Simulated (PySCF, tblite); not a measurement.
**C₃H₁₁GeN: geometry, infrared bands and NMR shifts**

Wanted: the infrared bands and NMR shifts of C₃H₁₁GeN (`[CH3][GeH2][N](C)C`), by calculation.

The runs use tblite 0.8.0 and PySCF 2.14.0, with density-fitted response routines of our own; the level of theory stands in each step. All values are computed, except where a source is named. Atoms count from 0, in the outputs and in this text.

### Step 1. The starting structure

16 atoms, charge 0, multiplicity 1; geometry from: force field or distance geometry start.

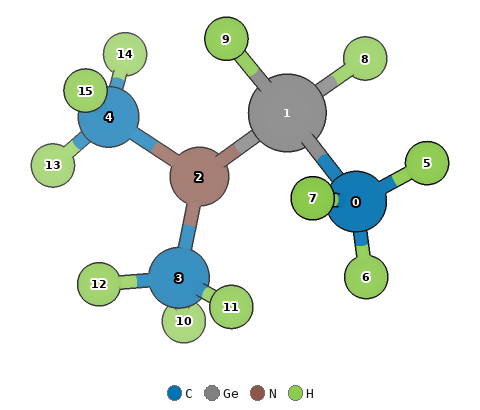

The starting geometry (carbon blue, germanium grey, nitrogen brown, hydrogen green), atoms numbered.

### Step 2. Geometry optimisation with GFN2-xTB

What the job is given:

```
{"job": {"kind": "relax", "xc": "GFN2-xTB", "basis": "xTB"}, "charge": 0, "multiplicity": 1}
C      2.209600    -0.622200     0.448700
Ge     0.917600     0.684500    -0.230100
N     -0.792800     0.052000    -0.319500
C     -1.037300    -1.205000     0.294400
C     -1.728400     1.088400     0.133800
H      3.183800    -0.307800     0.019900
H      1.941900    -1.657100     0.218000
H      2.309600    -0.413000     1.548500
H      1.350700     1.139800    -1.646100
H      0.924400     1.869600     0.787500
H     -1.627400    -1.830900    -0.424200
H     -0.089300    -1.704400     0.576000
H     -1.716600    -1.049800     1.177600
H     -2.695600     0.588400     0.277500
H     -1.829000     1.833400    -0.683500
H     -1.328900     1.543100     1.077600
```

Command:

```console
OMP_NUM_THREADS=1 python probes_run.py task.json out
```

This one command runs all jobs of the session in turn.

The log of the run:

```text
step      E/eV     max force
  0    -458.24230    1.616
  1    -458.38412    0.846
  2    -458.46928    0.612
  3    -458.51238    0.492
  4    -458.54426    0.353
  5    -458.56188    0.323
  6    -458.58480    0.503
  7    -458.60802    0.442
  8    -458.62728    0.289
  9    -458.64034    0.267
 10    -458.65148    0.284
 11    -458.66419    0.353
 12    -458.67666    0.291
 13    -458.68531    0.190
 14    -458.69253    0.204
 15    -458.70255    0.298
 16    -458.71600    0.417
 17    -458.73098    0.360
 18    -458.74242    0.194
 19    -458.74902    0.175
 20    -458.75416    0.172
 21    -458.75917    0.185
 22    -458.76278    0.138
 23    -458.76486    0.107
 24    -458.76637    0.091
 25    -458.76769    0.113
 26    -458.76891    0.127
 27    -458.77015    0.085
 28    -458.77188    0.100
 29    -458.77346    0.167
 30    -458.77611    0.204
 31    -458.77827    0.150
 32    -458.77961    0.084
 33    -458.78058    0.073
 34    -458.78169    0.129
 35    -458.78301    0.145
 36    -458.78440    0.100
 37    -458.78583    0.093
 38    -458.78764    0.104
 39    -458.79035    0.216
 40    -458.79400    0.340
 41    -458.79762    0.275
 42    -458.80346    0.155
 43    -458.80727    0.179
 44    -458.81187    0.271
 45    -458.81974    0.347
 46    -458.82705    0.290
 47    -458.82931    0.340
 48    -458.83526    0.143
 49    -458.83713    0.098
 50    -458.83922    0.095
 51    -458.84063    0.105
 52    -458.84209    0.080
 53    -458.84294    0.071
 54    -458.84357    0.061
 55    -458.84415    0.066
 56    -458.84472    0.080
 57    -458.84518    0.053
 58    -458.84553    0.049
 59    -458.84583    0.047
 60    -458.84619    0.053
 61    -458.84660    0.054
 62    -458.84704    0.059
 63    -458.84741    0.067
 64    -458.84769    0.048
 65    -458.84791    0.046
 66    -458.84811    0.037
 67    -458.84828    0.040
 68    -458.84842    0.033
 69    -458.84853    0.022
 70    -458.84864    0.026
 71    -458.84881    0.039
 72    -458.84905    0.050
 73    -458.84932    0.049
 74    -458.84952    0.036
 75    -458.84965    0.026
 76    -458.84976    0.029
 77    -458.84990    0.029
 78    -458.85008    0.032
 79    -458.85027    0.032
 80    -458.85043    0.032
 81    -458.85057    0.038
 82    -458.85074    0.038
 83    -458.85095    0.038
 84    -458.85119    0.039
 85    -458.85135    0.036
 86    -458.85146    0.027
 87    -458.85155    0.026
 88    -458.85169    0.031
 89    -458.85189    0.042
 90    -458.85216    0.054
 91    -458.85251    0.058
 92    -458.85299    0.053
 93    -458.85372    0.078
 94    -458.85450    0.128
 95    -458.85552    0.099
 96    -458.85643    0.064
 97    -458.85718    0.077
 98    -458.85770    0.106
 99    -458.85883    0.145
100    -458.86166    0.170
101    -458.86316    0.111
102    -458.86493    0.133
103    -458.86749    0.150
104    -458.87083    0.239
105    -458.87308    0.233
106    -458.87510    0.169
107    -458.87632    0.198
108    -458.87747    0.067
109    -458.87816    0.070
110    -458.87884    0.085
111    -458.87954    0.062
112    -458.88024    0.028
113    -458.88038    0.026
114    -458.88060    0.029
115    -458.88084    0.031
116    -458.88120    0.033
117    -458.88156    0.046
118    -458.88198    0.062
119    -458.88255    0.072
120    -458.88353    0.081
121    -458.88522    0.093
122    -458.88773    0.132
123    -458.89067    0.135
124    -458.89356    0.126
125    -458.89545    0.159
126    -458.89646    0.105
127    -458.89796    0.069
128    -458.89900    0.078
129    -458.89967    0.066
130    -458.90009    0.054
131    -458.90043    0.048
132    -458.90068    0.048
133    -458.90100    0.051
134    -458.90129    0.040
135    -458.90167    0.044
136    -458.90216    0.042
137    -458.90258    0.041
138    -458.90302    0.043
139    -458.90353    0.055
140    -458.90404    0.056
141    -458.90449    0.040
142    -458.90481    0.037
143    -458.90497    0.021
144    -458.90504    0.021
145    -458.90508    0.015
146    -458.90511    0.012
147    -458.90513    0.010
```

Step by step: (not every step is listed)

```tsv
step	energy from step 0 (eV)	largest force (eV/Å)
0	0.0000	1.6157
1	-0.1418	0.8457
2	-0.2270	0.6119
3	-0.2701	0.4922
4	-0.3020	0.3531
5	-0.3196	0.3235
6	-0.3425	0.5035
7	-0.3657	0.4424
8	-0.3850	0.2888
21	-0.5169	0.1853
34	-0.5394	0.1286
47	-0.5870	0.3400
60	-0.6039	0.0535
73	-0.6070	0.0488
86	-0.6092	0.0266
99	-0.6165	0.1448
112	-0.6379	0.0277
125	-0.6531	0.1588
138	-0.6607	0.0428
142	-0.6625	0.0375
143	-0.6627	0.0214
144	-0.6627	0.0215
145	-0.6628	0.0151
146	-0.6628	0.0119
147	-0.6628	0.0095
```

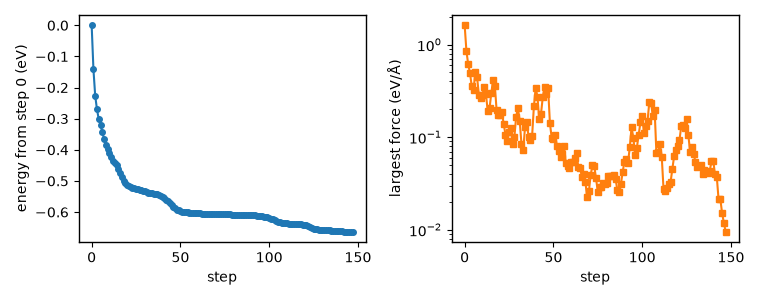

Energy and largest force along the relaxation.

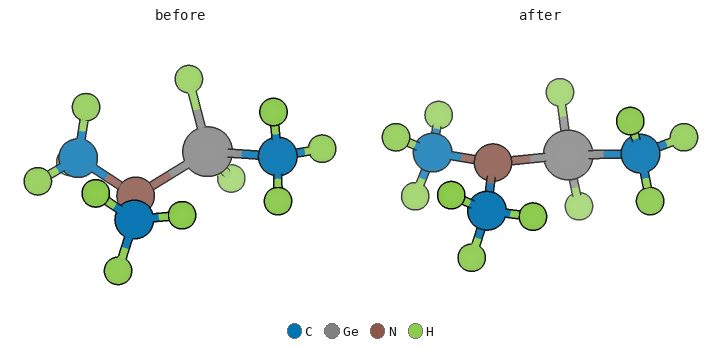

Before and after, at one scale.

Distances of close pairs at the start and the end, largest changes first:

```tsv
bond	before (Å)	after (Å)	change (Å)
Ge1–H9	1.562	1.505	-0.057
C0–H7	1.124	1.087	-0.037
C3–H12	1.125	1.094	-0.031
C4–H15	1.121	1.094	-0.027
N2–C3	1.420	1.446	+0.026
Ge1–H8	1.549	1.526	-0.023
C0–H5	1.110	1.087	-0.023
C3–H10	1.121	1.099	-0.022
```

The final coordinates are the input of the step that follows.

### Step 3. Harmonic vibrations with GFN2-xTB

What the job is given:

```
{"job": {"kind": "ir", "xc": "GFN2-xTB", "basis": "xTB"}, "charge": 0, "multiplicity": 1}
C      2.336590    -0.577058     0.403427
Ge     0.967059     0.627565    -0.331346
N     -0.650418     0.218030     0.429375
C     -1.094697    -1.156422     0.495050
C     -1.761164     1.123971     0.238117
H      3.329611    -0.203041     0.169481
H      2.254005    -1.580067    -0.007303
H      2.241891    -0.639020     1.484349
H      0.993838     0.595760    -1.856471
H      1.178845     2.063956     0.066357
H     -1.617348    -1.476883    -0.416564
H     -0.237913    -1.809156     0.652008
H     -1.783456    -1.278828     1.336605
H     -2.303291     0.936648    -0.698346
H     -1.392606     2.148888     0.226236
H     -2.468544     1.014600     1.065097
```

The log of the run:

```text
mode    cm-1     km/mol
  1      58.9      0.78
  2     121.3      0.18
  3     149.5      0.64
  4     175.1      4.27
  5     226.2      0.24
  6     264.8      1.22
  7     282.1     10.85
  8     330.0      9.83
  9     418.1     58.81
 10     526.3     38.01
 11     578.8     70.77
 12     589.8     32.57
 13     673.3    177.69
 14     798.1    175.70
 15     807.3    125.89
 16     843.5    186.94
 17     981.1     65.13
 18    1052.5      0.85
 19    1091.5      1.65
 20    1131.7      5.47
 21    1192.6     41.54
 22    1241.2     18.73
 23    1326.2      7.06
 24    1416.0      1.17
 25    1424.4      2.15
 26    1457.9      0.46
 27    1464.8      0.44
 28    1476.8      1.39
 29    1484.4      4.37
 30    1504.2      7.87
 31    1512.5      1.12
 32    1804.3    468.62
 33    1971.7    440.69
 34    2865.0     59.85
 35    2869.1    106.16
 36    2939.4     38.51
 37    2945.7    104.12
 38    2999.8     36.34
 39    3010.0     26.83
 40    3014.9     38.95
 41    3018.9     20.41
 42    3023.3     20.18
```

The strongest bands and the atoms that carry them (share of the mass-weighted mode):

```tsv
cm⁻¹	km/mol	atoms
673	177.7	H9 60 %, H8 16 %
798	175.7	H5 36 %, H6 21 %, H9 15 %, C0 15 %
807	125.9	H7 37 %, H6 24 %, C0 17 %
844	186.9	H9 51 %, H8 45 %
1804	468.6	H8 97 %
1972	440.7	H9 97 %
2869	106.2	H13 87 %
2946	104.1	H15 82 %
```

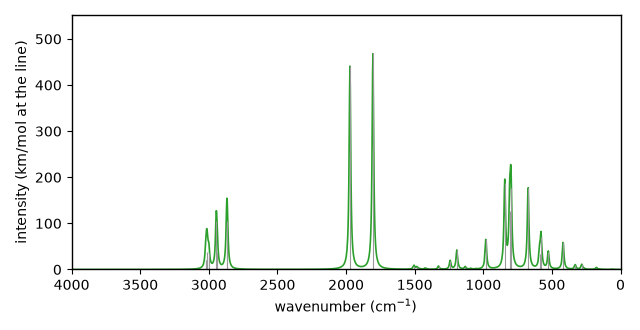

The infrared spectrum from these modes, unscaled. Lines are broadened to a width of 14 cm⁻¹ (Lorentzian).

### Step 4. Shielding tensors: PBE0/pcSseg-1

Same as in step 3 but for these lines:

```diff
@@ -1,2 +1,2 @@
-{"job": {"kind": "ir", "xc": "GFN2-xTB", "basis": "xTB"}, "charge": 0, "multiplicity": 1}
+{"job": {"kind": "nmr", "xc": "PBE0", "basis": "pcSseg-1"}, "charge": 0, "multiplicity": 1}
 C      2.336590    -0.577058     0.403427
```

Method: GIAO PBE0/pcSseg-1 NMR shielding, non-relativistic, gas phase.

The log of the run:

```text
coarse grid: 55272 points
cycle   1  E = -2251.8861978633  dE = -4.384e-01  |g| = 9.265e-01  |ddm| = 3.439e+00
cycle   2  E = -2251.8360393163  dE =  5.016e-02  |g| = 1.008e+00  |ddm| = 1.125e+00
cycle   3  E = -2251.9621777336  dE = -1.261e-01  |g| = 1.462e-01  |ddm| = 7.678e-01
cycle   4  E = -2251.9658891362  dE = -3.711e-03  |g| = 6.291e-02  |ddm| = 1.585e-01
cycle   5  E = -2251.9666198575  dE = -7.307e-04  |g| = 7.141e-03  |ddm| = 5.533e-02
cycle   6  E = -2251.9666323687  dE = -1.251e-05  |g| = 1.687e-03  |ddm| = 9.069e-03
cycle   7  E = -2251.9666329883  dE = -6.196e-07  |g| = 5.446e-04  |ddm| = 1.614e-03
final grid: 116752 points
cycle   8  E = -2251.9666190354  dE = -2.844e-08  |g| = 6.477e-04  |ddm| = 1.798e-03
cycle   9  E = -2251.9666189813  dE =  5.404e-08  |g| = 8.145e-04  |ddm| = 1.140e-03
cycle  10  E = -2251.9666191344  dE = -1.531e-07  |g| = 5.887e-05  |ddm| = 6.344e-04
cycle  11  E = -2251.9666191351  dE = -7.353e-10  |g| = 1.555e-05  |ddm| = 6.671e-05
converged SCF energy = -2251.9666191351

GIAO shielding tensors (ppm)
atom      isotropic    diamagn.    paramagn.     s11        s22        s33       span
  0 C      191.556     251.724     -60.168    181.803    195.880    196.986     15.183
  1 Ge    1382.922    2757.615   -1374.693   1251.834   1333.268   1563.663    311.829
  2 N      247.935     329.055     -81.120    213.610    255.326    274.868     61.258
  3 C      144.439     246.640    -102.201    119.282    128.947    185.089     65.807
  4 C      141.699     244.761    -103.062    117.277    121.843    185.978     68.701
  5 H       31.509      28.750       2.759     26.366     27.805     40.355     13.988
  6 H       31.099      31.043       0.056     26.050     28.823     38.424     12.375
  7 H       31.312      30.888       0.423     26.231     28.764     38.939     12.708
  8 H       26.865      30.265      -3.399     20.341     22.013     38.243     17.902
  9 H       27.398      30.920      -3.522     20.610     22.979     38.605     17.995
 10 H       29.406      30.779      -1.373     24.968     26.834     36.415     11.447
 11 H       29.005      32.287      -3.282     22.853     29.330     34.831     11.978
 12 H       29.191      30.357      -1.166     24.792     26.315     36.467     11.675
 13 H       29.281      29.725      -0.444     24.640     26.913     36.289     11.649
 14 H       28.882      30.263      -1.381     23.766     27.208     35.672     11.906
 15 H       29.096      29.411      -0.315     24.490     26.276     36.521     12.031
```

It took 19 s on 1 thread of Arm Neoverse V2, shared host; peak memory 0.75 GiB.

The references, computed at this level on geometries of the same kind, shield at (ppm): ¹H TMS 31.72, ¹³C TMS 186.9, ¹⁵N NH3 267.7, ⁷³Ge GeMe4 1331. Their shielding less the atom's gives the shift. The references are single molecules in the gas phase, so shifts against H2O, NH3, PH3, H3PO4 or CFCl3 are not on the usual liquid scales and can be off by tens of ppm. Atoms listed in one row are averaged.

```tsv
atoms	environment	σ (ppm)	δ (ppm)
C3, C4	methyl carbon bonded to N	143.1	43.9
C0	methyl carbon bonded to Ge	191.6	-4.6
H8, H9	hydrogen on a germanium bonded to C, N	27.13	4.59
H10, H11, H12, H13, H14, H15	hydrogen on a methyl carbon bonded to N	29.14	2.57
H5, H6, H7	hydrogen on a methyl carbon bonded to Ge	31.31	0.41
Ge1	germanium bonded to C, N, 2 H	1383	-52
N2	nitrogen bonded to 2 C, Ge	247.9	19.8
```

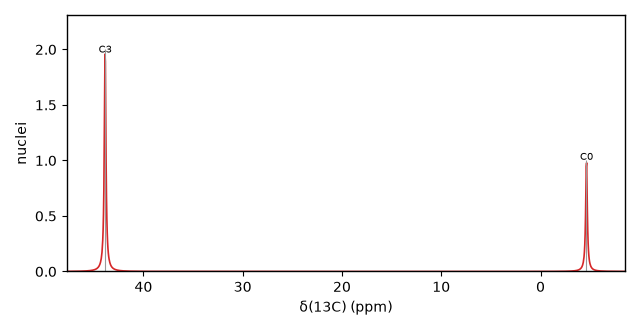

¹³C lines at the computed shifts, without couplings. Lines are broadened to a width of 0.19 ppm (Lorentzian).

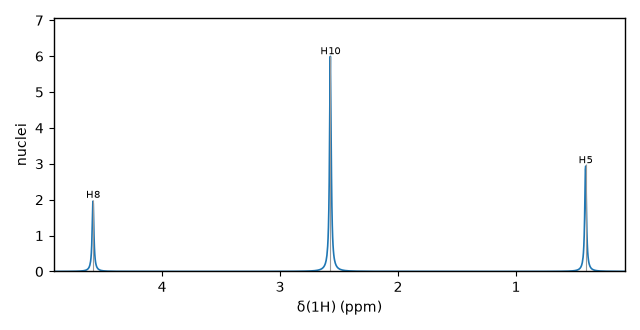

¹H lines at the computed shifts, without couplings. Lines are broadened to a width of 0.02 ppm (Lorentzian).

Charges from the same density, by scheme (e):

```tsv
atoms	Mulliken	IAO	Hirshfeld	ESP fit
C0	-0.57	-0.69	-0.20	-0.71
Ge1	0.60	0.76	0.38	0.64
N2	-0.85	-0.47	-0.18	-0.23
C3, C4	-0.07	-0.30	-0.08	-0.40
```

Hirshfeld charges:

C0 -0.20; Ge1 0.38; N2 -0.18; C3 -0.08; C4 -0.08; H5 0.04; H6 0.04; H7 0.04; H8 -0.09; H9 -0.08; H10 0.03; H11 0.04; H12 0.04; H13 0.03; H14 0.04; H15 0.04

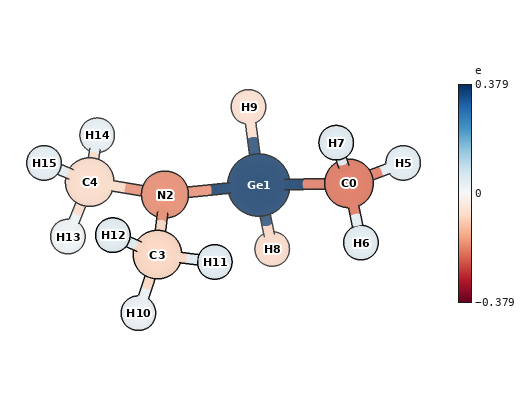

Hirshfeld charges, as colours on the atoms.

Mayer bond orders: C0–Ge1 1.00, Ge1–N2 0.85, N2–C3 0.97, N2–C4 0.97.

### Step 5. Outcome

| quantity | value |
| --- | --- |
| strongest single infrared mode (GFN2-xTB) | 1804 cm⁻¹, 469 km/mol |
| zero-point energy (GFN2-xTB) | 81.6 kcal/mol |
| ¹³C shifts against TMS (PBE0/pcSseg-1, means over atoms taken as alike) | 43.9, -4.6 ppm |
| ¹H shifts against TMS (PBE0/pcSseg-1, means over atoms taken as alike) | 4.59, 2.57, 0.41 ppm |
| ⁷³Ge shifts against GeMe4 (PBE0/pcSseg-1) | -52 ppm |
| ¹⁵N shifts against NH3 (PBE0/pcSseg-1) | 19.8 ppm |

**Reading.** Over 147 steps the energy fell by 0.663 eV; of the close pairs, Ge1–H9 changed most, 1.562 to 1.505 Å. No mode is imaginary among the 42: a minimum at this level. The strongest single mode, at 1804 cm⁻¹, moves mainly H8. Unscaled tight-binding wavenumbers are off by several per cent, some by more. Its intensities can rank the bands wrongly. At PBE0/pcSseg-1: The largest span, 312 ppm, is at Ge1, where the paramagnetic term is -1375 ppm. Spin-orbit coupling is left out, which matters for shieldings and couplings at and beside the heavy atoms.
